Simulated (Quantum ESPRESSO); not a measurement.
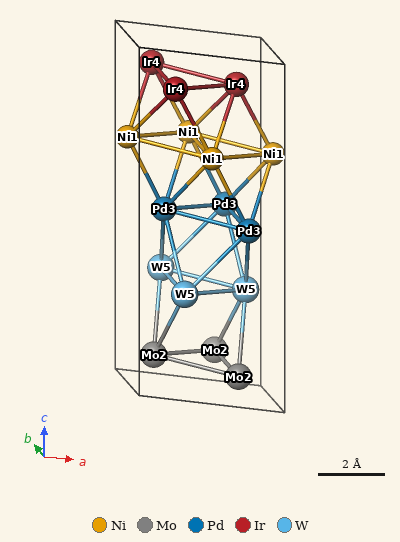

**Figure 1.** The structure (ball-and-stick view of the cell 2 times as large as that of the calculation, set on its symmetry axes, seen slightly off an axis; atoms are numbered from 1 in the order of the input). An atom can appear more than once, as a periodic image. Near neighbours in the periodic cell (some may lie outside the picture): Ni has 3 Ir at 2.59 to 2.61 Å, 6 Ni at 2.75 to 2.86 Å and 3 Pd at 2.67 to 2.68 Å; Mo has 3 Ir at 2.68 Å, 6 Mo at 2.75 to 2.86 Å and 2 W at 2.78 Å; Pd has 3 Ni at 2.67 to 2.68 Å, 6 Pd at 2.75 to 2.86 Å and 3 W at 2.74 to 2.75 Å; Ir has 6 Ir at 2.75 to 2.86 Å, 3 Mo at 2.68 Å and 3 Ni at 2.59 to 2.61 Å; W has 2 Mo at 2.78 Å, 3 Pd at 2.74 to 2.75 Å and 6 W at 2.75 to 2.86 Å.

## NiMoIrPdW: relaxation of cell and atoms (part 1 of 4)

The run: relaxation of cell and atoms of NiMoIrPdW (Cm, 5 atoms in the cell). Method and program: Kohn-Sham DFT of a periodic cell, PBE with D3, SSSP 1.3 efficiency PBE, spin-polarised (Quantum ESPRESSO 7.5).

The structure was built on a prototype by a generator; it need not be a known phase.

Log:
```
This program is part of the open-source Quantum ESPRESSO suite
     for quantum simulation of materials; please cite
         "P. Giannozzi et al., J. Phys.:Condens. Matter 21 395502 (2009);
         "P. Giannozzi et al., J. Phys.:Condens. Matter 29 465901 (2017);
         "P. Giannozzi et al., J. Chem. Phys. 152 154105 (2020);
          URL
     in publications or presentations arising from this work. More details at

     Message from routine setup:
     using ibrav=0 with symmetry is DISCOURAGED, use correct ibrav instead

     K-points division:     npool     =       2
     Subspace diagonalization in iterative solution of the eigenvalue problem:
     a serial algorithm will be used

     --------------------
     sticks:   dense  smooth     PW     G-vecs:    dense   smooth      PW
     Min         421     226     73                38598    15550    2799
     Max         422     227     74                38603    15565    2804
     Sum         843     453    147                77201    31115    5603

     Using Slab Decomposition

     bravais-lattice index     =            0
     lattice parameter (alat)  =       5.1911  a.u.
     unit-cell volume          =     495.1770 (a.u.)^3
     number of atoms/cell      =            5
     number of atomic types    =            5
     number of electrons       =        79.00
     number of Kohn-Sham states=           55
     kinetic-energy cutoff     =      60.0000  Ry
     charge density cutoff     =     440.0000  Ry
     scf convergence threshold =      1.0E-09
     mixing beta               =       0.3000
     number of iterations used =            8  plain     mixing
     energy convergence thresh.=      1.0E-05
     force convergence thresh. =      4.0E-04
     press convergence thresh. =      3.0E-01
     Exchange-correlation= SLA  PW   PBE  PBE
                           (   1   4   3   4   0   0   0)
     nstep                     =           40

     celldm(1)=   5.191102  celldm(2)=   0.000000  celldm(3)=   0.000000
     celldm(4)=   0.000000  celldm(5)=   0.000000  celldm(6)=   0.000000

     crystal axes: (cart. coord. in units of alat)
               a(1) = (   0.853509  -0.521068   0.003298 )
               a(2) = (   0.853509   0.521068   0.003298 )
               a(3) = (  -0.803054   0.000000   3.976589 )

     reciprocal axes: (cart. coord. in units 2 pi/alat)
               b(1) = (  0.585360 -0.959568  0.118211 )
               b(2) = (  0.585360  0.959568  0.118211 )
               b(3) = ( -0.000971  0.000000  0.251276 )

     PseudoPot. # 1 for Ni read from file:
     ni_pbe_v1.4.uspp.F.UPF
     Pseudo is Ultrasoft + core correction, Zval = 18.0
     Generated by new atomic code, or converted to UPF format
     Using radial grid of  865 points,  6 beta functions with:
                l(1) =   0
                l(2) =   0
                l(3) =   1
                l(4) =   1
                l(5) =   2
                l(6) =   2
     Q(r) pseudized with 10 coefficients,  rinner =    0.980   0.980   0.980
                                                       0.980   0.980

     PseudoPot. # 2 for Mo read from file:
     Mo_ONCV_PBE-1.0.oncvpsp.upf
     Pseudo is Norm-conserving, Zval = 14.0
     Generated using ONCVPSP code by D. R. Hamann
     Using radial grid of 1526 points,  6 beta functions with:
                l(1) =   0
                l(2) =   0
                l(3) =   1
                l(4) =   1
                l(5) =   2
                l(6) =   2

     PseudoPot. # 3 for Pd read from file:
     Pd_ONCV_PBE-1.0.oncvpsp.upf
     Pseudo is Norm-conserving, Zval = 18.0
     Generated using ONCVPSP code by D. R. Hamann
     Using radial grid of 1410 points,  6 beta functions with:
                l(1) =   0
                l(2) =   0
                l(3) =   1
                l(4) =   1
                l(5) =   2
                l(6) =   2

     PseudoPot. # 4 for Ir read from file:
     Ir_pbe_v1.2.uspp.F.UPF
     Pseudo is Ultrasoft + core correction, Zval = 15.0
     Generated by new atomic code, or converted to UPF format
     Using radial grid of  983 points,  7 beta functions with:
                l(1) =   0
                l(2) =   0
                l(3) =   1
                l(4) =   1
                l(5) =   1
                l(6) =   2
                l(7) =   2
     Q(r) pseudized with  8 coefficients,  rinner =    1.400   1.400   1.400
                                                       1.400   1.400

     PseudoPot. # 5 for W  read from file:
     W_pbe_v1.2.uspp.F.UPF
     Pseudo is Ultrasoft + core correction, Zval = 14.0
     Generated by new atomic code, or converted to UPF format
     Using radial grid of  923 points,  8 beta functions with:
                l(1) =   0
                l(2) =   0
                l(3) =   0
                l(4) =   1
                l(5) =   1
                l(6) =   2
                l(7) =   2
                l(8) =   3
     Q(r) pseudized with  6 coefficients,  rinner =    1.350   1.350   1.350
                                                       1.350   1.350   1.350
                                                       1.350

     atomic species   valence    mass     pseudopotential
     Ni               18.00    58.69340     Ni( 1.00)
     Mo               14.00    95.95000     Mo( 1.00)
     Pd               18.00   106.42000     Pd( 1.00)
     Ir               15.00   192.21700     Ir( 1.00)
     W                14.00   183.84000     W ( 1.00)

     Starting magnetic structure
     atomic species   magnetization
     Ni              0.056
     Mo              0.071
     Pd              0.000
     Ir              0.040
     W               0.000

      2 Sym. Ops. (no inversion) found

   Cartesian axes

     site n.     atom                  positions (alat units)
         1        Ni     tau(   1) = (   0.6136418   0.0000000   1.1773752  )
         2        Mo     tau(   2) = (  -0.1900708   0.0000000   3.6290229  )
         3        Pd     tau(   3) = (   0.0282103   0.0000000   1.9525855  )
         4        Ir     tau(   4) = (   1.1932102   0.0000000   0.4344971  )
         5        W      tau(   5) = (   0.6148926  -0.0000000   2.7645209  )

     --------------------------------------------
     DFT-D3 Dispersion Correction (3-body terms):
     --------------------------------------------
       Reference C6 values for interpolation:

         atom   Coordination number   C6
         Ni         0.000          1149.49
         Ni         1.794           356.66
         Ni         6.546           257.56
         Ni         6.292           283.75
         Mo         0.000          1691.79
         Mo         1.942          1004.01
         Mo        11.056           674.22
         Pd         0.000          1217.01
         Pd         1.863           573.90
         Pd         5.710           531.75
         W          0.000          1628.72
         W          1.929          1086.81
         W         10.915           796.19
         Ir         0.000          1132.13
         Ir         1.865           756.99
         Ir         2.942           611.05

       Values used:

         atom   Coordination number  R0_AB[au]  C6      C8
         Ni         6.174            3.162    273.43  22911.75
         Mo        11.663            3.547    674.22  77634.20
         Pd         8.508            3.168    531.75  48720.73
         Ir         9.778            3.256    611.05  67197.91
         W         11.374            3.766    796.19 128250.55

         Molecular C6 ( Ry / a.u.^6 ) =     14021.00

     number of k points=    32  Fermi-Dirac smearing, width (Ry)=  0.0037
                       cart. coord. in units 2pi/alat
        k(    1) = (   0.0000000   0.0000000   0.0000000), wk =   0.0102041
        k(    2) = (   0.0004855   0.0000000  -0.1256379), wk =   0.0102041
        k(    3) = (   0.0836229   0.1370811   0.0168873), wk =   0.0408163
        k(    4) = (   0.0841084   0.1370811  -0.1087506), wk =   0.0408163
        k(    5) = (   0.1672458   0.2741623   0.0337745), wk =   0.0408163
        k(    6) = (   0.1677313   0.2741623  -0.0918633), wk =   0.0408163
        k(    7) = (   0.2508686   0.4112434   0.0506618), wk =   0.0408163
        k(    8) = (   0.2513541   0.4112434  -0.0749761), wk =   0.0408163
        k(    9) = (   0.1672458   0.0000000   0.0337745), wk =   0.0204082
        k(   10) = (   0.1677313   0.0000000  -0.0918633), wk =   0.0204082
        k(   11) = (   0.2508686   0.1370811   0.0506618), wk =   0.0408163
        k(   12) = (   0.2513541   0.1370811  -0.0749761), wk =   0.0408163
        k(   13) = (   0.3344915   0.2741623   0.0675491), wk =   0.0408163
        k(   14) = (   0.3349770   0.2741623  -0.0580888), wk =   0.0408163
        k(   15) = (  -0.1672458  -0.5483246  -0.0337745), wk =   0.0408163
        k(   16) = (  -0.1667603  -0.5483246  -0.1594124), wk =   0.0408163
        k(   17) = (  -0.0836229  -0.4112434  -0.0168873), wk =   0.0408163
        k(   18) = (  -0.0831374  -0.4112434  -0.1425251), wk =   0.0408163
        k(   19) = (  -0.0000000  -0.2741623  -0.0000000), wk =   0.0204082
        k(   20) = (   0.0004855  -0.2741623  -0.1256379), wk =   0.0204082
        k(   21) = (   0.3344915   0.0000000   0.0675491), wk =   0.0204082
        k(   22) = (   0.3349770   0.0000000  -0.0580888), wk =   0.0204082
        k(   23) = (   0.4181144   0.1370811   0.0844363), wk =   0.0408163
        k(   24) = (   0.4185999   0.1370811  -0.0412016), wk =   0.0408163
        k(   25) = (  -0.0836229  -0.6854057  -0.0168873), wk =   0.0408163
        k(   26) = (  -0.0831374  -0.6854057  -0.1425251), wk =   0.0408163
        k(   27) = (  -0.0000000  -0.5483246  -0.0000000), wk =   0.0204082
        k(   28) = (   0.0004855  -0.5483246  -0.1256379), wk =   0.0204082
        k(   29) = (   0.5017373   0.0000000   0.1013236), wk =   0.0204082
        k(   30) = (   0.5022228   0.0000000  -0.0243143), wk =   0.0204082
        k(   31) = (  -0.0000000  -0.8224869  -0.0000000), wk =   0.0204082
        k(   32) = (   0.0004855  -0.8224869  -0.1256379), wk =   0.0204082

     Dense  grid:    77201 G-vectors     FFT dimensions: (  36,  36, 144)

     Smooth grid:    31115 G-vectors     FFT dimensions: (  25,  25, 108)

     Check: negative core charge=   -0.000003
     Generating pointlists ...
     new r_m :   0.3887 (alat units)  2.0176 (a.u.) for type    1
     new r_m :   0.4017 (alat units)  2.0852 (a.u.) for type    2
     new r_m :   0.4007 (alat units)  2.0802 (a.u.) for type    3
     new r_m :   0.3887 (alat units)  2.0176 (a.u.) for type    4
     new r_m :   0.4118 (alat units)  2.1377 (a.u.) for type    5

     Initial potential from superposition of free atoms

     starting charge      76.3983, renormalised to      79.0000

     negative rho (up, down):  2.282E-01 2.132E-01
     Starting wfcs are   58 randomized atomic wfcs

     Self-consistent Calculation

     iteration #  1     ecut=    60.00 Ry     beta= 0.30
     Davidson diagonalization with overlap
     ethr =  1.00E-02,  avg # of iterations =  6.8

     negative rho (up, down):  2.227E-01 2.116E-01

     total energy              =    -941.86246824 Ry
     estimated scf accuracy    <     316.46915358 Ry

     total magnetization       =     0.07 Bohr mag/cell
     absolute magnetization    =     0.18 Bohr mag/cell

     iteration #  2     ecut=    60.00 Ry     beta= 0.30
     Davidson diagonalization with overlap
     ethr =  1.00E-02,  avg # of iterations = 13.1

     negative rho (up, down):  2.083E-01 1.981E-01

     total energy              =    -944.75536856 Ry
     estimated scf accuracy    <    2799.45307891 Ry

     total magnetization       =     0.06 Bohr mag/cell
     absolute magnetization    =     0.10 Bohr mag/cell

     iteration #  3     ecut=    60.00 Ry     beta= 0.30
     Davidson diagonalization with overlap
     ethr =  1.00E-02,  avg # of iterations =  8.7

     negative rho (up, down):  2.074E-01 1.967E-01

     total energy              =   -1065.06822728 Ry
     estimated scf accuracy    <     199.72946284 Ry

     total magnetization       =     0.63 Bohr mag/cell
     absolute magnetization    =     0.67 Bohr mag/cell

     iteration #  4     ecut=    60.00 Ry     beta= 0.30
     Davidson diagonalization with overlap
     ethr =  1.00E-02,  avg # of iterations =  3.5

     negative rho (up, down):  2.015E-01 1.920E-01

     total energy              =   -1074.27845443 Ry
     estimated scf accuracy    <      14.23953720 Ry

     total magnetization       =     0.15 Bohr mag/cell
     absolute magnetization    =     0.27 Bohr mag/cell

     iteration #  5     ecut=    60.00 Ry     beta= 0.30
     Davidson diagonalization with overlap
     ethr =  1.00E-02,  avg # of iterations =  2.4

     negative rho (up, down):  2.022E-01 1.931E-01

     total energy              =   -1073.81653562 Ry
     estimated scf accuracy    <      21.36726488 Ry

     total magnetization       =     0.44 Bohr mag/cell
     absolute magnetization    =     0.54 Bohr mag/cell

     iteration #  6     ecut=    60.00 Ry     beta= 0.30
     Davidson diagonalization with overlap
     ethr =  1.00E-02,  avg # of iterations =  1.3

     negative rho (up, down):  2.027E-01 1.942E-01

     total energy              =   -1074.75679407 Ry
     estimated scf accuracy    <       5.88699582 Ry

     total magnetization       =     0.57 Bohr mag/cell
     absolute magnetization    =     0.64 Bohr mag/cell

     iteration #  7     ecut=    60.00 Ry     beta= 0.30
     Davidson diagonalization with overlap
     ethr =  7.45E-03,  avg # of iterations =  1.0

     negative rho (up, down):  2.003E-01 1.931E-01

     total energy              =   -1074.39003477 Ry
     estimated scf accuracy    <      15.67450413 Ry

     total magnetization       =     1.16 Bohr mag/cell
     absolute magnetization    =     1.21 Bohr mag/cell

     iteration #  8     ecut=    60.00 Ry     beta= 0.30
     Davidson diagonalization with overlap
     ethr =  7.45E-03,  avg # of iterations =  1.0

     negative rho (up, down):  1.966E-01 1.911E-01

     total energy              =   -1074.65273350 Ry
     estimated scf accuracy    <       0.68191719 Ry

     total magnetization       =     0.43 Bohr mag/cell
     absolute magnetization    =     0.48 Bohr mag/cell

     iteration #  9     ecut=    60.00 Ry     beta= 0.30
     Davidson diagonalization with overlap
     ethr =  8.63E-04,  avg # of iterations =  2.1

     negative rho (up, down):  1.962E-01 1.912E-01

     total energy              =   -1074.63013331 Ry
     estimated scf accuracy    <       0.99332727 Ry

     total magnetization       =     0.78 Bohr mag/cell
     absolute magnetization    =     0.91 Bohr mag/cell

     iteration # 10     ecut=    60.00 Ry     beta= 0.30
     Davidson diagonalization with overlap
     ethr =  8.63E-04,  avg # of iterations =  2.2

     negative rho (up, down):  1.961E-01 1.918E-01

     total energy              =   -1074.80085337 Ry
     estimated scf accuracy    <       3.88275472 Ry

     total magnetization       =     0.11 Bohr mag/cell
     absolute magnetization    =     0.22 Bohr mag/cell

[... 281 further cycles ...]
     iteration # 28     ecut=    60.00 Ry     beta= 0.30
     Davidson diagonalization with overlap
     ethr =  2.50E-09,  avg # of iterations =  2.1

     negative rho (up, down):  1.933E-01 1.916E-01

     total energy              =   -1074.74398395 Ry
     estimated scf accuracy    <       0.00000135 Ry

     total magnetization       =     0.39 Bohr mag/cell
     absolute magnetization    =     0.51 Bohr mag/cell

     iteration # 29     ecut=    60.00 Ry     beta= 0.30
     Davidson diagonalization with overlap
     ethr =  1.71E-09,  avg # of iterations =  1.0
```

Run time: the PBE+D3 cell relaxation behind this (5 atoms in its input) took 36 min of wall time on 4 MPI ranks of Arm Neoverse V1. The command was `OMP_NUM_THREADS=1 mpirun -n 4 pw.x -nk 2 -in pw.in > pw.out`. The host was shared with other jobs, which can slow a run.
